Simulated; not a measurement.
# SiC/Be2C/NbB2: a contact from a semiconductor to a metal, part 3 of 5

Is SiC/Be2C/NbB2 a contact for electrons or for holes? The semiconductor is SiC zinc blende(111), undoped, with its far face capped by hydrogen, and the metal is NbB2 AlB2(0001), with Be2C fluorite(111) between them (whole trilayers). After relaxation the nearest pair at the metal is B–C at 1.86 Å, along the normal. The common net has a side of 3.097 Å, which strains the semiconductor by +0.0 %, the layer between by +1.1 % and the metal by -0.4 %, against typed lattice constants near PBE's. The first steps treat the bulk crystals alone.

PBE DFT, plane waves, PAW files (the session's first sound run).

So far. Step 4 (Relaxation): The largest force component on a free atom ends at 0.019 eV/Å. At one or more of this run's solves the program warned of density in the dipole ramp over its bound, where dipole, forces and levels can be off.

## 5. The contact's transmission, atomic planes in the barrier 6, gap between the electrodes 7.53 Å

This step: PBE DFT, plane waves, PAW files; ballistic transmission by layer matching between semi-infinite leads.

System of this step: SiC/Be2C/NbB2. The cell holds 39 atoms: 9 C, 7 Si, 4 Be, 12 B, 6 Nb and 1 H. Cell: a = 3.097 Å, b = 3.097 Å, c = 56.849 Å, α = 90.0°, β = 90.0°, γ = 120.0°. Regions: left electrode, 14 atoms (7 C and 7 Si); barrier, 6 atoms (4 Be and 2 C); right electrode, 18 atoms (12 B and 6 Nb). Vacuum lies along c.

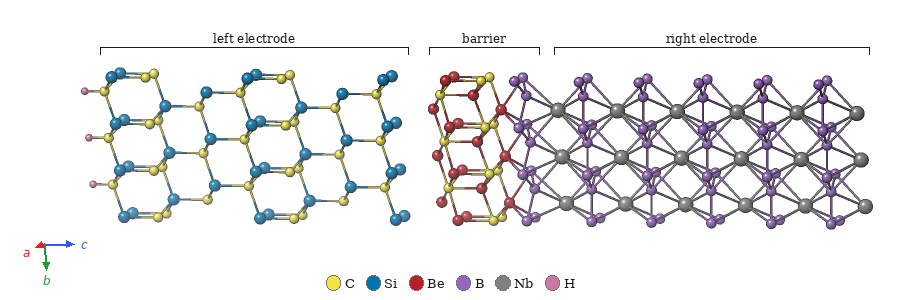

The cell of this step (carbon yellow, silicon blue, beryllium red, boron purple, niobium grey, hydrogen pink). Bonds to atoms that aren't drawn are left out. 1×3×1 cells are drawn. Some periodic images of atoms are drawn too.

The semiconductor is one lead and the metal the other. The lead's open channels mark its band edges against the Fermi level.

input.yaml reads:

```yaml
crystal:
  lattice:
    - [3.097, 0.0, 0.0]
    - [-1.5485, 2.6820806755, 0.0]
    - [0.0, 0.0, 56.8491921119]
  atoms:
    - { symbol: C, position: [0.66666667, 0.33333333, 0.1424822359] }
    - { symbol: Si, position: [0.0, 0.0, 0.1536012916] }
    - { symbol: C, position: [0.0, 0.0, 0.1869625941] }
    - { symbol: Si, position: [0.33333333, 0.66666667, 0.1980816498] }
    - { symbol: C, position: [0.33333333, 0.66666667, 0.2314429524] }
    - { symbol: Si, position: [0.66666667, 0.33333333, 0.2425620081] }
    - { symbol: C, position: [0.66666667, 0.33333333, 0.2759233106] }
    - { symbol: Si, position: [0.0, 0.0, 0.2870423663] }
    - { symbol: C, position: [0.0, 0.0, 0.3204036688] }
    - { symbol: Si, position: [0.33333333, 0.66666667, 0.3315227246] }
    - { symbol: C, position: [0.33333333, 0.66666667, 0.3648840271] }
    - { symbol: Si, position: [0.66666667, 0.33333333, 0.3760030828] }
    - { symbol: C, position: [0.66666667, 0.33333333, 0.4094920776] }
    - { symbol: Si, position: [0.0, 0.0, 0.4202680734] }
    - { symbol: Be, position: [0.33333333, 0.66666667, 0.4612124358] }
    - { symbol: C, position: [0.66666667, 0.33333333, 0.4719566066] }
    - { symbol: Be, position: [0.0, 0.0, 0.4812982173] }
    - { symbol: Be, position: [0.66666667, 0.33333333, 0.5044648229] }
    - { symbol: C, position: [0.0, 0.0, 0.5162337993] }
    - { symbol: Be, position: [0.33333333, 0.66666667, 0.5276389788] }
    - { symbol: B, position: [0.66666667, 0.33333333, 0.5564748977] }
    - { symbol: B, position: [0.0, 0.0, 0.5489021473] }
    - { symbol: Nb, position: [0.33333333, 0.66666667, 0.5835313441] }
    - { symbol: B, position: [0.66666667, 0.33333333, 0.6123565594] }
    - { symbol: B, position: [0.0, 0.0, 0.6123565594] }
    - { symbol: Nb, position: [0.33333333, 0.66666667, 0.641746631] }
    - { symbol: B, position: [0.66666667, 0.33333333, 0.6711367025] }
    - { symbol: B, position: [0.0, 0.0, 0.6711367025] }
    - { symbol: Nb, position: [0.33333333, 0.66666667, 0.7005267741] }
    - { symbol: B, position: [0.66666667, 0.33333333, 0.7299168457] }
    - { symbol: B, position: [0.0, 0.0, 0.7299168457] }
    - { symbol: Nb, position: [0.33333333, 0.66666667, 0.7593069173] }
    - { symbol: B, position: [0.66666667, 0.33333333, 0.7886969888] }
    - { symbol: B, position: [0.0, 0.0, 0.7886969888] }
    - { symbol: Nb, position: [0.33333333, 0.66666667, 0.8180870604] }
    - { symbol: B, position: [0.66666667, 0.33333333, 0.847477132] }
    - { symbol: B, position: [0.0, 0.0, 0.847477132] }
    - { symbol: Nb, position: [0.33333333, 0.66666667, 0.8768672036] }
    - { symbol: H, position: [0.66666667, 0.33333333, 0.1231327964] }
kpoints:
  mp_grid: { grid: [12, 12, 1] }
scf:
  occupations: { method: fermi_dirac, width: 0.1 }
  max_iter: 150
hamiltonian:
  xc: pbe
efield:
  axis: 3
  dipole_correction: true
output:
  transmission:
    kmesh: [18, 18]
    e_range: [-2.5, 2.5]
    de: 0.05
    leads: [[5, 7], [29, 32]]
  dos: { projected: true, e_range: [-6, 5], de: 0.05 }
  write_potential: true
  write_density: true
  volumetric_format: npy
  elf: true
```

On the command line:

```
> dft run input.yaml --threads 4 --pin off --max-ram 16384MiB --backend cpu --events-out ev --progress --plain --runs-dir out
```

Numbers of over 12 decimals in the logs are rounded to 6 here.

Output:

```text
[...]
Crystal: 39 atoms, lattice volume = 472.212 Å³
Basis set: ecut = 420 eV, 9189 PW (Γ)
Bands: 133, of which v1, the nominal top of the filled ones, is band 94 counted from 1 (93 counted from 0)
Symmetry: 6 space group operations
[...]
k-points: 19 of 144 (time reversal used)
[...]
SCF iter   1: F=—  HF=-36292.934179 eV  |F-HF|=—  |Δ(HF+E_count)|=         —  Δρ=7.10e-3  dr2=3.72e1  ethr=1.77e-3  p=-0.154 e·Å  D=-5.90e-2 V/Å  ΔV_dip=3.35 eV  dr2_dipole=2.92e1  V_vac-E_F(+/−)=4.92/1.55 eV  ⟨swp⟩=11.9  Hψ=16280  notcnv=0  defer=145
[...]
SCF iter  14: F=-36292.631558 eV  HF=-36292.631558 eV  |F-HF|=3.06e-8  |Δ(HF+E_count)|=   6.17e-8  Δρ=1.63e-6  dr2=3.44e-8  ethr=5.35e-11  p=-0.063 e·Å  D=-2.42e-2 V/Å  ΔV_dip=1.38 eV  dr2_dipole=6.96e-9  V_vac-E_F(+/−)=4.57/3.22 eV  ⟨swp⟩=21.1  Hψ=12023  notcnv=0
[...]
SCF 1 converged in 14 iterations: F = -36292.631558 eV  dr2 = 3.44e-8
[...]
transmission: 174 of 1739 steps passed
transmission: 348 of 1739 steps passed
[...]
transmission: 1739 of 1739 steps passed
WARN: The output density's exchange-correlation potential varies sharply where the density is thin. Do not read a vacuum level from v_tot or v_xc, or from such a field of the output density. On a cell that repeats whose density bears no net charge and no dipole along the vacuum's axis use v_es (v_loc + v_h of the components); under efield.dipole_correction with no amplitude use v_es + v_field, which holds any externa [...]
SCF converged after 14 iterations
Free energy (F): -36292.631558 eV
[...]
Internal energy: -36292.375496 eV  (E = F + TS)
E sigma→0 (E₀):  -36292.503527 eV
Entropy (-TS):   -0.256062 eV (-6.566 meV/atom)
Fermi energy:    9.583793 eV
Dipole field:    D = -0.024263 V/Å  (p = -0.063317 e·Å, saw-weighted, corrected)
Work function:   Φ+ = 4.5746 eV (in doubt: plateau slope 1.6e-1 eV/Å)   Φ− = 3.2202 eV
[...]
--- Band table (eV; the first three rows and the last of 19) ---
  k-point 0: bands = [... 90 lower, 8.8233, 8.9100, 8.9100, 9.1173, 9.1173, 9.1991, 9.3321, 9.6350, ... 35 higher]
  k-point 1: bands = [... 90 lower, 8.7800, 8.8717, 9.0525, 9.3243, 9.4037, 9.4250, 9.4619, 9.7565, ... 35 higher]
  k-point 2: bands = [... 90 lower, 9.0383, 9.0564, 9.2265, 9.3614, 9.5559, 9.7122, 9.7216, 9.8639, ... 35 higher]
  k-point 18: bands = [... 90 lower, 8.9179, 9.3807, 9.7301, 9.9657, 10.2400, 10.7292, 10.8004, 10.8070, ... 35 higher]
--- Transmission ---
  basis      : 73 plane waves across, 47 finite elements along
  points     : 37, standing for a mesh of 18 x 18
  energies   : 101 from -2.500000 to 2.500000 eV about the Fermi level, 0.050000 eV apart; the leads are filled to 0.000000 eV, and channels, transmission and decay are at 0.000000 eV
  crystal 0  : C1Si1, at the sites [5, 7], period 2.5287 Å, over 16.44 Å; its Hamiltonian steps by up to 12.8 meV
    offset         : up to 0.0000 Å between an atom of the period and one for which it stands
    channels       : 0.000000e0 a spin
    conductance    : none, the energies end too early or step too widely for 300 K: set another output.transmission.e_range or a lower de, or, where they end at an eighth of basis.ecutwfc, a higher one
    slowest decay  : 0.1594 /Å at (0.5000, 0.0000)
  crystal 1  : Nb1B2, at the sites [29, 32], period 3.3416 Å, over 16.71 Å; its Hamiltonian steps by up to 18.2 meV
[...]
channels       : 1.330247e0 a spin
[...]
slowest decay  : 0.0375 /Å at (0.3333, 0.3333)
  junction   : crystal 0 to crystal 1, 16.95 to 39.56 Å
    transmission   : 0.000000e0 a spin
[...]
```

The job ended after 2.6 min (4 threads of Arm Neoverse V2, shared host; peak memory 2.4 GiB).

This step gave:

| Quantity | Value |
| --- | --- |
| free energy | -36292.6316 eV |
| Fermi energy | 9.584 eV |
| level to which the leads are filled | 0 eV from the Fermi level |
| transmission at the Fermi level (a spin, zone mean) | 0 |
| channels of the lower lead | 0 |
| channels of the upper lead | 1.330 |
| potential step in the lower lead | 12.8 meV |
| potential step in the upper lead | 18.2 meV |

One spin. Transmission, zone mean against energy, zero at the Fermi level:

| energy (eV) | transmission, zone mean |
| --- | --- |
| -2.5000 | 0.182 |
| -2.2500 | 0.0637 |
| -2.1000 | 0.0646 |
| -2.0000 | 0.0265 |
| -1.7500 | 0.0122 |
| -1.5000 | 0.0205 |
| -1.2500 | 0.00302 |
| -1.0000 | 8.2e-5 |
| -0.7500 | 0 |
| -0.5000 | 0 |
| -0.2500 | 0 |
| 0.0000 | 0 |
| 0.2500 | 0 |
| 0.5000 | 3.8e-5 |
| 0.7500 | 3.0e-4 |
| 1.0000 | 8.6e-4 |
| 1.2500 | 0.00171 |
| 1.5000 | 0.00292 |
| 1.7500 | 0.00303 |
| 2.0000 | 0.00805 |
| 2.2500 | 0.0630 |
| 2.5000 | 0.160 |

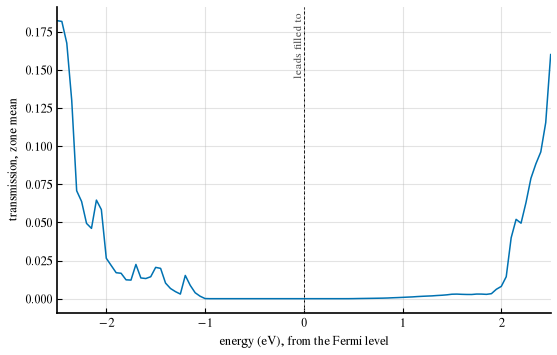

Transmission, zone mean, plotted against energy.

One spin. Table of open channels, zone mean by energy, zero at the Fermi level:

| energy (eV) | lower lead | upper lead |
| --- | --- | --- |
| -2.500 | 1.50 | 0.546 |
| -2.000 | 0.972 | 0.231 |
| -1.500 | 0.435 | 0.380 |
| -1.000 | 0.00926 | 0.756 |
| -0.500 | 0 | 0.997 |
| 0.000 | 0 | 1.33 |
| 0.500 | 0.00926 | 1.79 |
| 1.000 | 0.139 | 2.05 |
| 1.500 | 0.306 | 1.85 |
| 2.000 | 0.435 | 1.62 |
| 2.500 | 0.602 | 1.99 |

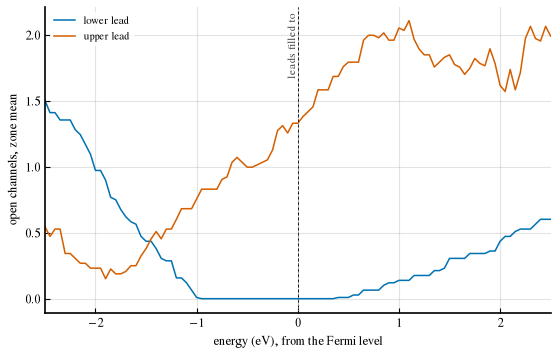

Open channels, zone mean, plotted against energy.

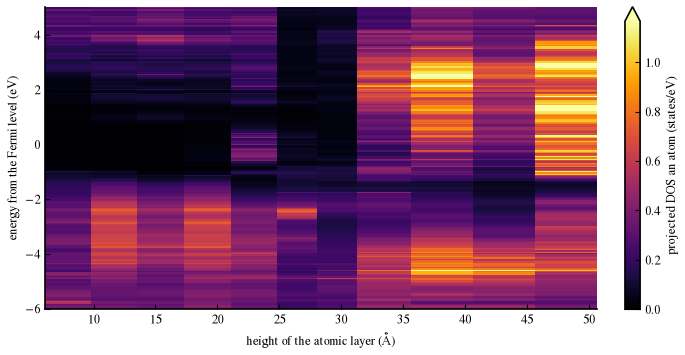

Projected DOS an atom over height of the atomic layer and energy from the Fermi level. Layers: H C Si C Si C Si C Si C Si C Si C Si Be C Be Be C Be B2 Nb B2 Nb B2 Nb B2 Nb B2 Nb B2 Nb; projections on atoms miss part of the total, and the computed bands can run out at the top of the range; a column is the mean of 3 neighbouring layers, the last of those left over.

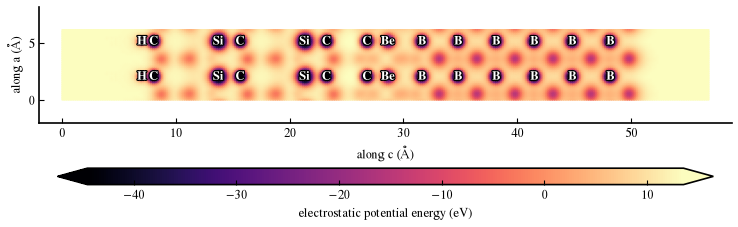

Electrostatic potential energy in the ca plane at fractional y = 0.333, with atoms of C and Si and Be and B and H within 0.2 Å of it. With pseudopotentials it is smooth inside the atoms' cores, unlike the true potential.

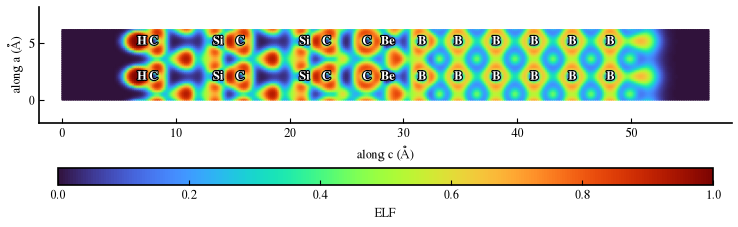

ELF in the ca plane at fractional y = 0.333, with atoms of C and Si and Be and B and H within 0.2 Å of it. It is the smooth field of the valence electrons, not physical close to the nuclei.

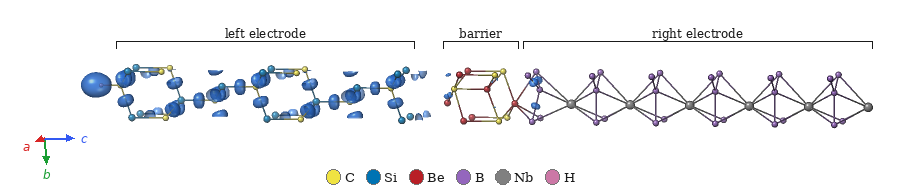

Surface of ELF = 0.85. Bonds to atoms that aren't drawn are left out. H lies hidden behind other atoms in this view.

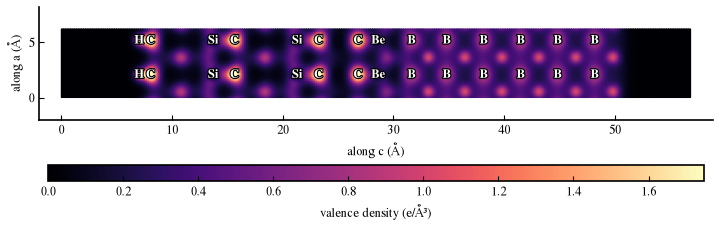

Valence density in the ca plane at fractional y = 0.333, with atoms of C and Si and Be and B and H within 0.2 Å of it. It is the smooth field of the valence electrons, not physical close to the nuclei.

The semiconductor's channels close between -1.00 and +0.40 eV. In the worse lead the potential repeats within 18 meV, which the program lets pass. At one or more of this run's solves the program warned of density in the dipole ramp over its bound, where dipole, forces and levels can be off.

(Continued in part 4 of 5.)

[Logs are printed without paths, hosts, clocks, repeated set-up lines and the standing remarks that a program may print on its own settings, such as how far it seeks lower states.]

[Hosts, paths, dates, database ids (printed as entryN), source tags and the programs' standing remarks are cut or masked in the printed files.]
